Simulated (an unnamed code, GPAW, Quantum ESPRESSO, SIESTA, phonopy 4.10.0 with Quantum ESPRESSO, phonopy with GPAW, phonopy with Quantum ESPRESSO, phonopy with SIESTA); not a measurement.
# BeTl (Pm-3m): frozen phonons in the unit cell

Is this structure of BeTl (Pm-3m) stable at the zone centre, and do the programs agree?

Main program and level: Quantum ESPRESSO 7.5; DFT LDA, scalar-relativistic, plane waves, JTH PAW pseudopotentials (first level).

The structure was built from a prototype and need not be the compound's stable phase.

**1. The structure**

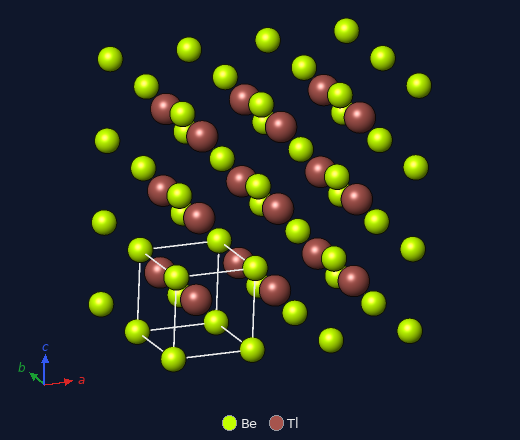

The cell as given, slightly off an axis (beryllium green, thallium brown). 3×2×3 cells are drawn. Some periodic images of atoms are drawn too.

**2. A probe with smearing**

A cheap run with smearing and empty bands tells whether the crystal has a gap, which sets the smearing width and the k meshes later on.

This step: DFT LDA, scalar-relativistic, plane waves, PAW; PAW set soft_1 (unnamed code).

input.yaml reads:

```yaml
crystal:
  lattice:
    - [3.2757326, 0.0, 0.0]
    - [0.0, 3.2757326, 0.0]
    - [0.0, 0.0, 3.2757326]
  atoms:
    - { symbol: Be, position: [0.0, 0.0, 0.0] }
    - { symbol: Tl, position: [0.5, 0.5, 0.5] }
kpoints:
  mp_grid: { grid: [6, 6, 6] }
hamiltonian:
  xc: lda
  pseudopotentials: { kind: paw, paw: { folder: soft_1 }, xc_functional: pbe }
scf:
  occupations: { method: gaussian, width: 0.1 }
output:
  forces: true
  stress: true
  eigenvalues: true
```

The run is started by

```sh
> dft run input.yaml --threads 4 --pin off --max-ram 9216MiB --backend cpu --events-out ev --progress --plain --runs-dir out
```

Numbers of over 12 decimals in the logs are rounded to 6 here.

Log:

```text
Engine: dft, aarch64-unknown-linux-gnu
Pseudopotentials: kind: paw
Pseudopotential: Be, paw, valence charge 2, recommended cutoff 420 eV (normal), soft_1/Be.paw
Pseudopotential: Tl, paw, valence charge 13, recommended cutoff 420 eV (normal), soft_1/Tl.paw
Functional definition: SPW92
  exchange = slater_x
  correlation = pw_c
Crystal: 2 atoms, lattice volume = 35.150 Å³
Basis set: ecut = 420 eV, 691 PW (Γ)
Bands: 12, of which v1, the nominal top of the filled ones, is band 8 counted from 1 (7 counted from 0)
Symmetry: 48 space group operations
Space group: Pm-3m (ITA 221), of the structure as read, at distance tolerance 3.3e-5 Å
k-points: 20 of 216
Non-local potential: Be, projectors of the file, l = 0: 2, l = 1: 2, l = 2: 1
Non-local potential: Tl, projectors of the file, l = 0: 2, l = 1: 2, l = 2: 2, l = 3: 1
PAW form: soft (Blöchl's): semilocal exchange-correlation on the pseudo side does not see the compensation charge
[...]
E_ewald      = -1170.513175
  E_core_change = -0.111154  (= ΣΔE_core)
  E_smearing   = -0.004965  (= −TS)
  E_closure    = -0.000000  (closes the sum)
  Σ components = -11234.789895   (vs F -11234.789895, Δ=0.00e0)
--- Forces (eV/Å), atoms counted from 1 ---
  atom   1  Be    -0.00000000    -0.00000000     0.00000000
  atom   2  Tl     0.00000000    -0.00000000     0.00000000
  max |Σ_I F_I| component: 5.34e-30 eV/Å
--- Stress (GPa, compression-positive) ---
        0.085207       0.000000       0.000000
        0.000000       0.085207       0.000000
        0.000000       0.000000       0.085207
  P = ⅓ Tr σ = 0.0852 GPa (0.852 kbar)
--- Band table (eV; the first three rows and the last of 20) ---
  k-point 0: bands = [... 4 lower, -0.5155, -0.3572, 12.5958, 12.5958, 12.5958, 15.3637, 18.7994, 18.7994]
  k-point 1: bands = [... 4 lower, -0.5083, 0.0655, 10.2639, 13.0984, 13.0984, 16.0613, 18.8530, 20.4146]
  k-point 2: bands = [... 4 lower, -0.4940, 1.4003, 6.9924, 14.4765, 14.4765, 16.5981, 18.9838, 19.7995]
  k-point 19: bands = [... 4 lower, -0.1677, 8.8379, 11.2113, 11.2113, 11.2113, 11.8277, 12.0675, 12.0675]
[key lines of the parts left out:]
SCF converged after 6 iterations
Free energy (F): -11234.789895 eV
Fermi energy:    10.755959 eV
```

Elapsed: 0.45 s, on 4 threads of Arm Neoverse V1, shared host; peak memory 0.24 GiB.

Numbers from this step:

| Item | Value |
| --- | --- |
| pressure | 0.08521 GPa |
| volume per atom | 17.57 Å³ |
| gap on the k-mesh | 0 eV |

No gap opens on this mesh, so smearing is kept; the start stands at 0.085 GPa.

**3. The level's own cell, Quantum ESPRESSO LDA**

A level has its own equilibrium cell, which is sought here; levels that aren't relaxed below take the first one's cell. Plane waves with JTH PAW potentials: the basis doesn't move with the atoms and converges with the cutoff.

This step: DFT LDA, scalar-relativistic, plane waves, JTH PAW pseudopotentials (Quantum ESPRESSO 7.5).

relax.py reads:

```python
import os
import numpy as np
from ase.io import read, write
from ase.calculators.espresso import Espresso, EspressoProfile
from ase.constraints import FixSymmetry
from ase.optimize import BFGS
from ase.filters import FrechetCellFilter

def calculator(label):
    return Espresso(profile=EspressoProfile(command='mpirun -n 4 pw.x -nk 4', pseudo_dir=os.path.abspath('pseudo')), directory=label,
                    pseudopotentials={'Be': 'Be.upf', 'Tl': 'Tl.upf'}, kpts=(12, 12, 12),
                    input_data=dict(ecutwfc=68.0, ecutrho=340.0, occupations='smearing', smearing='fd', degauss=0.00735, conv_thr=1e-10,
                                    mixing_beta=0.7, electron_maxstep=200, tprnfor=True, tstress=True, disk_io='none'))

atoms = read('POSCAR')
atoms.set_constraint(FixSymmetry(atoms, symprec=1e-3))
atoms.calc = calculator('relax')
opt = BFGS(FrechetCellFilter(atoms), trajectory='relax.traj')
if not opt.run(fmax=0.002, steps=80):
    raise RuntimeError('relaxation not converged')
print('cell', atoms.cell.cellpar().round(4), 'volume per atom', round(atoms.get_volume() / len(atoms), 4))
```

POSCAR reads:

```
Be Tl
 1.0000000000000000
     3.2757326000000000    0.0000000000000000    0.0000000000000000
     0.0000000000000000    3.2757326000000000    0.0000000000000000
     0.0000000000000000    0.0000000000000000    3.2757326000000000
 Be  Tl 
   1   1
Direct
  0.0000000000000000  0.0000000000000000  0.0000000000000000
  0.5000000000000000  0.5000000000000000  0.5000000000000000
```

The run is started by

```sh
> python relax.py
```

Log:

```text
[clock times left out]
Step          Energy          fmax
BFGS:    0   -11483.502199        0.004712
BFGS:    1   -11483.502203        0.003179
BFGS:    2   -11483.502213        0.003164
BFGS:    3   -11483.491156        0.274113
BFGS:    4   -11483.502224        0.000533
cell [ 3.2766  3.2766  3.2766 90.     90.     90.    ] volume per atom 17.589
```

Little changed from the start: no atom moved by 0.005 Å and no cell edge by 0.1 %.

Worked out from the results:

```yaml
volume_per_atom: 17.59 Å³
```

The cutoff is raised for this step, since the stress converges more slowly than the forces and a low one would shrink the cell.

**4. Forces on displaced atoms, Quantum ESPRESSO LDA (own cell)**

At the zone centre all cells move alike, so single atoms of the unit cell are moved, by 0.02 Å along the few directions that symmetry leaves unlike.

forces.py reads:

```python
import os
import numpy as np
from ase.io import read, write
from ase.calculators.espresso import Espresso, EspressoProfile
from glob import glob

def calculator(label):
    return Espresso(profile=EspressoProfile(command='mpirun -n 4 pw.x -nk 4', pseudo_dir=os.path.abspath('pseudo')), directory=label,
                    pseudopotentials={'Be': 'Be.upf', 'Tl': 'Tl.upf'}, kpts=(12, 12, 12),
                    input_data=dict(ecutwfc=50.0, ecutrho=250.0, occupations='smearing', smearing='fd', degauss=0.00735, conv_thr=1e-10,
                                    mixing_beta=0.7, electron_maxstep=200, tprnfor=True, tstress=False, disk_io='none'))

forces = []
for name in sorted(glob('POSCAR-*')):
    atoms = read(name, format='vasp')
    atoms.calc = calculator(name.replace('POSCAR', 'disp'))
    forces.append(atoms.get_forces())
    print(name, 'energy', round(atoms.get_potential_energy(), 6), 'eV  largest force', round(float(abs(forces[-1]).max()), 5), 'eV/A', flush=True)
np.save('forces.npy', np.array(forces))
```

POSCAR reads:

```
Be Tl
 1.0000000000000000
     3.2766050999999998    0.0000000000000000    0.0000000000000000
     0.0000000000000000    3.2766050999999998    0.0000000000000000
     0.0000000000000000    0.0000000000000000    3.2766050999999998
 Be  Tl 
   1   1
Direct
  0.0000000000000000  0.0000000000000000  0.0000000000000000
  0.5000000000000000  0.5000000000000000  0.5000000000000000
```

displace.py reads:

```python
import phonopy
from phonopy.interface.calculator import read_crystal_structure, write_supercells_with_displacements

cell, info = read_crystal_structure('POSCAR', interface_mode='vasp')
ph = phonopy.Phonopy(cell, supercell_matrix=[1, 1, 1], primitive_matrix='P')
ph.generate_displacements(distance=0.02)
write_supercells_with_displacements('vasp', ph.supercell, ph.supercells_with_displacements)
ph.save('phonopy_disp.yaml')
print(len(ph.supercells_with_displacements), 'displaced supercells of', len(ph.supercell), 'atoms')
```

The run is started by

```sh
> python displace.py
> python forces.py
```

Log:

```text
POSCAR-001 energy -11483.468219 eV  largest force 0.01765 eV/A
POSCAR-002 energy -11483.468217 eV  largest force 0.01812 eV/A
```

The largest force component is 0.018 eV/Å. The forces are taken at 50 Ry, well under the cutoff of the relaxation, so they carry a larger basis error.

**5. From forces to phonons, Quantum ESPRESSO LDA (own cell)**

Forces over shifts give the constants, symmetry fills in the rest, and the drift of the forces is removed so that the acoustic modes vanish at Γ.

phonons.py reads:

```python
import numpy as np
import phonopy

ph = phonopy.load('phonopy_disp.yaml', produce_fc=False, is_nac=False)
f = np.load('forces.npy')
ph.forces = f - f.mean(axis=1, keepdims=True)
ph.produce_force_constants()
ph.symmetrize_force_constants()
ph.run_qpoints([[0, 0, 0]])
print('THz', np.round(ph.qpoints.frequencies[0], 3))
ph.set_irreps([0, 0, 0], degeneracy_tolerance=0.05)
ph.show_irreps()
```

The run is started by

```sh
> python phonons.py
```

Log:

```text
THz [-0.    -0.    -0.     5.032  5.032  5.032]

-------------------------------
  Irreducible representations
-------------------------------
q-point: [0. 0. 0.]
Point group: m-3m
Point group at q-point: m-3m

Original rotation matrices:

     1         2         3         4         5         6
 --------  --------  --------  --------  --------  --------
  1  0  0  -1  0  0   0 -1  0   0  1  0  -1  0  0   1  0  0
  0  1  0   0 -1  0   1  0  0  -1  0  0   0 -1  0   0  1  0
  0  0  1   0  0 -1   0  0  1   0  0 -1   0  0  1   0  0 -1

     7         8         9        10        11        12
 --------  --------  --------  --------  --------  --------
  0  1  0   0 -1  0   1  0  0  -1  0  0   0 -1  0   0  1  0
 -1  0  0   1  0  0   0 -1  0   0  1  0  -1  0  0   1  0  0
  0  0  1   0  0 -1   0  0 -1   0  0  1   0  0 -1   0  0  1

    13        14        15        16        17        18
 --------  --------  --------  --------  --------  --------
 -1  0  0   1  0  0   0  1  0   0 -1  0   0  0  1   0  0 -1
  0  1  0   0 -1  0   1  0  0  -1  0  0   1  0  0  -1  0  0
  0  0 -1   0  0  1   0  0 -1   0  0  1   0  1  0   0 -1  0

    19        20        21        22        23        24
 --------  --------  --------  --------  --------  --------
  0  0  1   0  0 -1   0  0  1   0  0 -1   0  0  1   0  0 -1
  0 -1  0   0  1  0  -1  0  0   1  0  0   0  1  0   0 -1  0
  1  0  0  -1  0  0   0 -1  0   0  1  0  -1  0  0   1  0  0

    25        26        27        28        29        30
 --------  --------  --------  --------  --------  --------
  0  0 -1   0  0  1   0  0 -1   0  0  1   0  0 -1   0  0  1
  1  0  0  -1  0  0   0 -1  0   0  1  0  -1  0  0   1  0  0
  0 -1  0   0  1  0  -1  0  0   1  0  0   0  1  0   0 -1  0

    31        32        33        34        35        36
 --------  --------  --------  --------  --------  --------
  0  0 -1   0  0  1   0  1  0   0 -1  0   1  0  0  -1  0  0
[...]
37        38        39        40        41        42
 --------  --------  --------  --------  --------  --------
[...]
43        44        45        46        47        48
 --------  --------  --------  --------  --------  --------
[...]
Transformation matrix:

 1.000  0.000  0.000
 0.000  1.000  0.000
 0.000  0.000  1.000

Rotation matrices after transformation matrix:

     E         i        C4        S4       C4^2       sgh
 --------  --------  --------  --------  --------  --------
[...]
C4        S4       C4^2       sgh       C2        sgd
 --------  --------  --------  --------  --------  --------
[...]
C4^2       sgh       C2        sgd       C3        S6
 --------  --------  --------  --------  --------  --------
[...]
C2        sgd       C3        S6        C4        S4
 --------  --------  --------  --------  --------  --------
[...]
C3        S6        C2        sgd       C3        S6
 --------  --------  --------  --------  --------  --------
[...]
C4        S4        C3        S6        C4        S4
 --------  --------  --------  --------  --------  --------
[...]
0  1  0   0 -1  0   0  0  1   0  0 -1   0  0  1   0  0 -1
  1  0  0  -1  0  0   1  0  0  -1  0  0   0 -1  0   0  1  0

    C3        S6        C2        sgd       C3        S6
 --------  --------  --------  --------  --------  --------
  0 -1  0   0  1  0  -1  0  0   1  0  0   0 -1  0   0  1  0
  0  0  1   0  0 -1   0  0  1   0  0 -1   0  0 -1   0  0  1
 -1  0  0   1  0  0   0  1  0   0 -1  0   1  0  0  -1  0  0

    C2        sgd       C3        S6        C4        S4
 --------  --------  --------  --------  --------  --------
 -1  0  0   1  0  0   0  1  0   0 -1  0   1  0  0  -1  0  0
  0  0 -1   0  0  1   0  0 -1   0  0  1   0  0 -1   0  0  1
  0 -1  0   0  1  0  -1  0  0   1  0  0   0  1  0   0 -1  0

Character table:

  1 (  -0.000): T1u
    ( 3,   0.0) ( 3, 180.0) ( 1,   0.0) ( 1, 180.0) ( 1, 180.0) ( 1,   0.0)
    ( 1,   0.0) ( 1, 180.0) ( 1, 180.0) ( 1,   0.0) ( 1, 180.0) ( 1,   0.0)
    ( 1, 180.0) ( 1,   0.0) ( 1, 180.0) ( 1,   0.0) ( 0,   0.0) ( 0,   0.0)
    ( 1, 180.0) ( 1,   0.0) ( 0,   0.0) ( 0,   0.0) ( 1,   0.0) ( 1, 180.0)
    ( 0,   0.0) ( 0,   0.0) ( 1, 180.0) ( 1,   0.0) ( 0,   0.0) ( 0,   0.0)
    ( 1,   0.0) ( 1, 180.0) ( 0,   0.0) ( 0,   0.0) ( 1,   0.0) ( 1, 180.0)
    ( 0,   0.0) ( 0,   0.0) ( 1, 180.0) ( 1,   0.0) ( 0,   0.0) ( 0,   0.0)
    ( 1, 180.0) ( 1,   0.0) ( 0,   0.0) ( 0,   0.0) ( 1,   0.0) ( 1, 180.0)

  4 (   5.032): T1u
    ( 3,   0.0) ( 3, 180.0) ( 1,   0.0) ( 1, 180.0) ( 1, 180.0) ( 1,   0.0)
    ( 1,   0.0) ( 1, 180.0) ( 1, 180.0) ( 1,   0.0) ( 1, 180.0) ( 1,   0.0)
    ( 1, 180.0) ( 1,   0.0) ( 1, 180.0) ( 1,   0.0) ( 0,   0.0) ( 0,   0.0)
    ( 1, 180.0) ( 1,   0.0) ( 0,   0.0) ( 0,   0.0) ( 1,   0.0) ( 1, 180.0)
    ( 0,   0.0) ( 0,   0.0) ( 1, 180.0) ( 1,   0.0) ( 0,   0.0) ( 0,   0.0)
    ( 1,   0.0) ( 1, 180.0) ( 0,   0.0) ( 0,   0.0) ( 1,   0.0) ( 1, 180.0)
    ( 0,   0.0) ( 0,   0.0) ( 1, 180.0) ( 1,   0.0) ( 0,   0.0) ( 0,   0.0)
    ( 1, 180.0) ( 1,   0.0) ( 0,   0.0) ( 0,   0.0) ( 1,   0.0) ( 1, 180.0)
```

Numbers from this step:

```
highest optical zone-centre mode (no LO-TO term) : 167.8 cm⁻¹
lowest optical zone-centre mode                  : 167.8 cm⁻¹
```

No LO-TO term; unit eigenvectors of the mass-weighted matrix. Modes at Γ, with each element's share of the kinetic energy:

| mode | frequency (cm⁻¹) | symmetry | Be % | Tl % |
| --- | --- | --- | --- | --- |
| 1 | 0.0 | T1u | 4 | 96 |
| 2 | 0.0 | T1u | 4 | 96 |
| 3 | 0.0 | T1u | 4 | 96 |
| 4 | 167.8 | T1u | 96 | 4 |
| 5 | 167.8 | T1u | 96 | 4 |
| 6 | 167.8 | T1u | 96 | 4 |

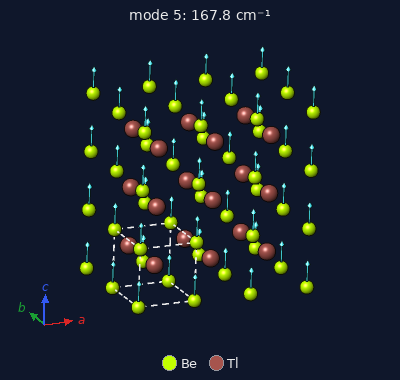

Displacement patterns of mode 5 at Γ; arrows are exaggerated. 3×2×3 cells are drawn. Some periodic images of atoms are drawn too.

The lowest optical mode at Γ lies at 168 cm⁻¹.

**6. The level's own cell, GPAW LDA**

A level has its own equilibrium cell, which is sought here; levels that aren't relaxed below take the first one's cell. Plane waves don't move with the atoms and converge with the cutoff; the PAW setups add fixed atomic parts.

This step: DFT LDA, scalar-relativistic, plane waves, GPAW PAW setups (GPAW 26.7.0).

relax.py reads:

```python
import os
import numpy as np
from ase.io import read, write
from gpaw import GPAW, PW, FermiDirac
from ase.constraints import FixSymmetry
from ase.optimize import BFGS
from ase.filters import FrechetCellFilter

def calculator(label):
    return GPAW(mode=PW(850), xc='LDA', kpts={'size': (12, 12, 12), 'gamma': True}, occupations=FermiDirac(0.1),
                convergence={'forces': 1e-4, 'density': 1e-7}, maxiter=200, txt=label + '.txt')

atoms = read('POSCAR')
atoms.set_constraint(FixSymmetry(atoms, symprec=1e-3))
atoms.calc = calculator('relax')
opt = BFGS(FrechetCellFilter(atoms), trajectory='relax.traj')
if not opt.run(fmax=0.002, steps=80):
    raise RuntimeError('relaxation not converged')
print('cell', atoms.cell.cellpar().round(4), 'volume per atom', round(atoms.get_volume() / len(atoms), 4))
```

POSCAR is that of step 4.

The run is started by

```sh
> mpirun -n 4 gpaw python relax.py
```

Log:

```text
[clock times left out]
Step          Energy          fmax
BFGS:    0       -5.866187        0.027834
BFGS:    1       -5.866217        0.023722
BFGS:    2       -5.866287        0.000118
cell [ 3.2722  3.2722  3.2722 90.     90.     90.    ] volume per atom 17.5182
cell [ 3.2722  3.2722  3.2722 90.     90.     90.    ] volume per atom 17.5182
cell [ 3.2722  3.2722  3.2722 90.     90.     90.    ] volume per atom 17.5182
cell [ 3.2722  3.2722  3.2722 90.     90.     90.    ] volume per atom 17.5182
```

Step by step:

| step | energy less that of the first step (eV) | volume (Å³) |
| --- | --- | --- |
| 1 | 0.0000 | 35.18 |
| 2 | 0.0000 | 35.16 |
| 3 | -0.0001 | 35.04 |

| conventional cell, symmetrised | before | after | change |
| --- | --- | --- | --- |
| a (Å) | 3.277 | 3.272 | -0.1 % |
| b (Å) | 3.277 | 3.272 | -0.1 % |
| c (Å) | 3.277 | 3.272 | -0.1 % |
| volume (Å³/atom) | 17.59 | 17.52 | -0.4 % |

Final coordinates:

```
CELL_PARAMETERS angstrom
3.27220 0.00000 0.00000
0.00000 3.27220 0.00000
0.00000 0.00000 3.27220
ATOMIC_POSITIONS crystal
Be 0.00000 0.00000 0.00000
Tl 0.50000 0.50000 0.50000
```

Numbers from this step:

* volume per atom: 17.52 Å³

Its volume is 0.4 % below that of the first level. The cutoff is raised for this step, since the stress converges more slowly than the forces and a low one would shrink the cell.

**7. Displaced cells, GPAW LDA (own cell)**

forces.py reads:

```python
import os
import numpy as np
from ase.io import read, write
from gpaw import GPAW, PW, FermiDirac
from glob import glob
from ase.parallel import parprint, world

def calculator(label):
    return GPAW(mode=PW(650), xc='LDA', kpts={'size': (12, 12, 12), 'gamma': True}, occupations=FermiDirac(0.1),
                convergence={'forces': 1e-4, 'density': 1e-7}, maxiter=200, txt=label + '.txt')

forces = []
for name in sorted(glob('POSCAR-*')):
    atoms = read(name, format='vasp')
    atoms.calc = calculator(name.replace('POSCAR', 'disp'))
    forces.append(atoms.get_forces())
    parprint(name, 'energy', round(atoms.get_potential_energy(), 6), 'eV  largest force', round(float(abs(forces[-1]).max()), 5), 'eV/A', flush=True)
if world.rank == 0:
    np.save('forces.npy', np.array(forces))
```

POSCAR reads:

```
Be Tl
 1.0000000000000000
     3.2721979999999999    0.0000000000000000    0.0000000000000000
     0.0000000000000000    3.2721979999999999    0.0000000000000000
     0.0000000000000000    0.0000000000000000    3.2721979999999999
 Be  Tl 
   1   1
Direct
  0.0000000000000000  0.0000000000000000  0.0000000000000000
  0.5000000000000000  0.5000000000000000  0.5000000000000000
```

displace.py is that of step 4.

The run is started by

```sh
> python displace.py
> mpirun -n 4 gpaw python forces.py
```

Log:

```text
POSCAR-001 energy -5.851698 eV  largest force 0.01754 eV/A
POSCAR-002 energy -5.851698 eV  largest force 0.01754 eV/A
```

Numbers from this step:

```yaml
net_force_left_over_by_displaced_cell: 0, 0 eV/Å
```

The largest force component is 0.018 eV/Å. The forces are taken at 650 eV, well under the cutoff of the relaxation, so they carry a larger basis error.

(Continued in part 2 of 3.)

[Host names and launcher messages were left out of these logs when they were recorded.]

[Logs are printed without paths, hosts, clocks, repeated set-up lines and the standing remarks that a program may print on its own settings, such as how far it seeks lower states.]

[Hosts, paths, dates, database ids (printed as entryN), source tags and the programs' standing remarks are cut or masked in the printed files.]
